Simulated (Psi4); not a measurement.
**AlH3O (charge +1): single-point calculation**

AlH3O (AlH2(OH)), charge +1, multiplicity 2, computed with HF/3-21G, UHF (Psi4 1.11).

The run did not end well. The geometry is that of the parent species in another charge or spin state. The geometry comes from this level: GFN2-xTB.

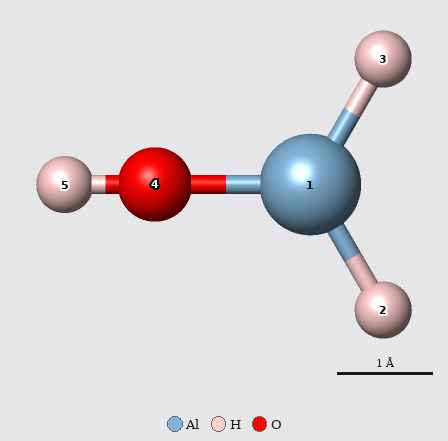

*The input geometry (ball-and-stick view, seen on its broad side; atoms are numbered from 1 in the order of the input). Sticks mark near contacts.*

Bond lengths as drawn: Al–H 1.53 Å, Al–O 1.64 Å and H–O 0.95 Å.

**Input file (job.dat)**
```
memory 1600 mb

molecule {
  1 2
  Al     0.271770     0.451120    -0.109270
  H      1.798980     0.417230    -0.221380
  H     -0.481020     1.769010    -0.311810
  O     -0.555450    -0.920030     0.226660
  H     -1.034280    -1.717330     0.415800
  symmetry c1
}

set {
  basis 3-21G
  reference uhf
  puream true
  e_convergence 1e-09
  d_convergence 1e-06
  scf_type pk
  maxiter 100
  mom_start 5
}

result, w = energy('hf', return_wfn=True)
```

Hardware: 1 thread of Intel Xeon @ 2.50GHz (Skylake/Cascade Lake), 189 GiB of memory available, shared host.

Launched with:
```bash
psi4 -n 1 job.dat job.out
```

**The program's output**
```
Psi4 1.11 release

   => Loading Basis Set <=

    Name: 3-21G
    Role: ORBITAL
    Keyword: BASIS

         ---------------------------------------------------------
                                   SCF
                              UHF Reference
                        1 Threads,   1525 MiB Core
         ---------------------------------------------------------

  ==> Geometry <==

    Molecular point group: c1
    Full point group: C1

    Geometry (in Angstrom), charge = 1, multiplicity = 2:

       Center              X                  Y                   Z               Mass
    ------------   -----------------  -----------------  -----------------  -----------------
         AL           0.299285321051     0.496148557193    -0.121418411384    26.981538530000
         H            1.826495321051     0.462258557193    -0.233528411384     1.007825032230
         H           -0.453504678949     1.814038557193    -0.323958411384     1.007825032230
         O           -0.527934678949    -0.875001442807     0.214511588616    15.994914619570
         H           -1.006764678949    -1.672301442807     0.403651588616     1.007825032230

  Running in c1 symmetry.

  Rotational constants: A =      4.75600  B =      0.48696  C =      0.44173 [cm^-1]
  Rotational constants: A = 142581.36158  B =  14598.57982  C =  13242.71196 [MHz]
  Nuclear repulsion =   53.319648554988760

  Charge       = 1
  Multiplicity = 2
  Electrons    = 23
  Nalpha       = 12
  Nbeta        = 11

  ==> Algorithm <==

  SCF Algorithm Type is PK.
  DIIS enabled.
  MOM enabled.
  Fractional occupation disabled.
  Guess Type is SAD.
  Energy threshold   = 1.00e-09
  Density threshold  = 1.00e-06
  Integral threshold = 1.00e-12

  ==> Primary Basis <==

  Basis Set: 3-21G
    Blend: 3-21G
    Number of shells: 18
    Number of basis functions: 28
    Number of Cartesian functions: 28
    Spherical Harmonics?: true
    Max angular momentum: 1

  ==> Integral Setup <==

  Using in-core PK algorithm.
   Calculation information:
      Number of atoms:                   5
      Number of AO shells:              18
      Number of primitives:             33
      Number of atomic orbitals:        28
      Number of basis functions:        28

      Integral cutoff                 1.00e-12
      Number of threads:                 1

  Performing in-core PK
  Using 165242 doubles for integral storage.
  We computed 14362 shell quartets total.
  Whereas there are 14706 unique shell quartets.

  ==> DiskJK: Disk-Based J/K Matrices <==

    J tasked:                  Yes
    K tasked:                  Yes
    wK tasked:                  No
    Memory [MiB]:             1144
    Schwarz Cutoff:          1E-12

  Minimum eigenvalue in the overlap matrix is 8.6915833090E-02.
  Reciprocal condition number of the overlap matrix is 2.6879493164E-02.
    Using symmetric orthogonalization.

  ==> Pre-Iterations <==

  SCF Guess: Superposition of Atomic Densities via on-the-fly atomic UHF (no occupation information).

   -------------------------
    Irrep   Nso     Nmo
   -------------------------
     A         28      28
   -------------------------
    Total      28      28
   -------------------------

  ==> Iterations <==

                        Total Energy        Delta E     RMS |[F,P]|

   @UHF iter SAD:  -315.89258968609062   -3.15893e+02   0.00000e+00
   @UHF iter   1:  -316.33998046633792   -4.47391e-01   1.52259e-02 ADIIS/DIIS
   @UHF iter   2:  -316.38939588010430   -4.94154e-02   1.21258e-02 ADIIS/DIIS
   @UHF iter   3:  -316.43022057438696   -4.08247e-02   1.81830e-03 ADIIS/DIIS
   @UHF iter   4:  -316.43383469018181   -3.61412e-03   6.62612e-04 ADIIS/DIIS
   @UHF iter   5:  -316.43471073488882   -8.76045e-04   2.23186e-04 ADIIS/DIIS/MOM
   @UHF iter   6:  -316.43485499602610   -1.44261e-04   2.10039e-04 ADIIS/DIIS/MOM
   @UHF iter   7:  -316.43504107798026   -1.86082e-04   2.08011e-04 ADIIS/DIIS/MOM
   @UHF iter   8:  -316.43510156722863   -6.04892e-05   2.10019e-04 ADIIS/DIIS/MOM
   @UHF iter   9:  -316.43292699575670    2.17457e-03   7.71240e-04 ADIIS/DIIS/MOM
[... 81 lines of further cycles ...]
   @UHF iter  91:  -316.43459830303755   -1.83308e-03   4.41112e-04 ADIIS/DIIS/MOM
   @UHF iter  92:  -316.43451660863474    8.16944e-05   4.45871e-04 ADIIS/DIIS/MOM
   @UHF iter  93:  -316.43508307444137   -5.66466e-04   4.30830e-04 ADIIS/DIIS/MOM
   @UHF iter  94:  -316.43444671862949    6.36356e-04   3.93704e-04 ADIIS/DIIS/MOM
   @UHF iter  95:  -316.43420808405222    2.38635e-04   4.93622e-04 ADIIS/DIIS/MOM
   @UHF iter  96:  -316.43403637228954    1.71712e-04   5.30221e-04 ADIIS/DIIS/MOM
   @UHF iter  97:  -316.43428803882676   -2.51667e-04   4.84980e-04 ADIIS/DIIS/MOM
   @UHF iter  98:  -316.43490289367014   -6.14855e-04   4.02320e-04 ADIIS/DIIS/MOM
   @UHF iter  99:  -316.43472038296403    1.82511e-04   4.13398e-04 ADIIS/DIIS/MOM
   @UHF iter 100:  -316.43474761378906   -2.72308e-05   4.11263e-04 ADIIS/DIIS/MOM

PsiException: Could not converge SCF iterations in 100 iterations.

  Failed to converge.

psi4.driver.p4util.exceptions.SCFConvergenceError: Could not converge SCF iterations in 100 iterations.

Printing out the relevant lines from the Psithon --> Python processed input file:
    core.set_global_option("E_CONVERGENCE", 1e-09)
    core.set_global_option("D_CONVERGENCE", 1e-06)
    core.set_global_option("SCF_TYPE", "pk")
    core.set_global_option("MAXITER", 100)
    core.set_global_option("MOM_START", 5)
--> result, w = energy('hf', return_wfn=True)

!-------------------------------------------------------!
!                                                       !
!  Could not converge SCF iterations in 100 iterations. !
!                                                       !
!-------------------------------------------------------!

    Psi4 run time: 0:00:03.15
```

**Outcome**

```tsv
quantity	value
outcome	not converged
wall time	6.3 s
peak memory	0.18 GiB
```

The run did not converge: “Could not converge SCF iterations in 100 iterations.” Its last values are not results. The record of the run, not the program, notes: occupations held by overlap or a lasting level shift; may not be the lowest state.
